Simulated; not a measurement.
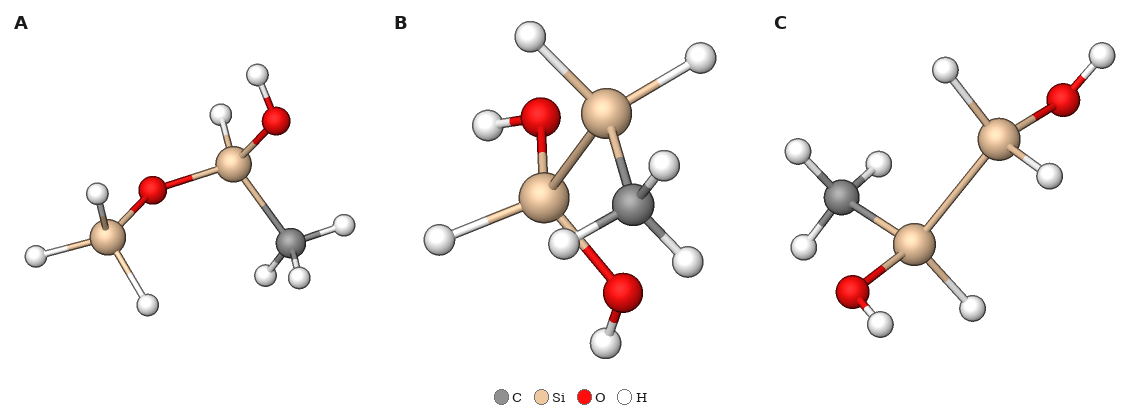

Source: calculation with the program.

**Match each picture to its SMILES.**
(1) C[Si@H](O)[SiH2]O
(2) C[SiH2][SiH](O)O
(3) C[Si@H](O)O[SiH3]

A is (3), B is (2), C is (1).

Time and hardware: 3 timed runs behind this took 13 to 52 s of wall time each, on one NVIDIA H100 GPU, with 2 threads of AMD EPYC 7R13. Shared hosts and GPUs; development build.
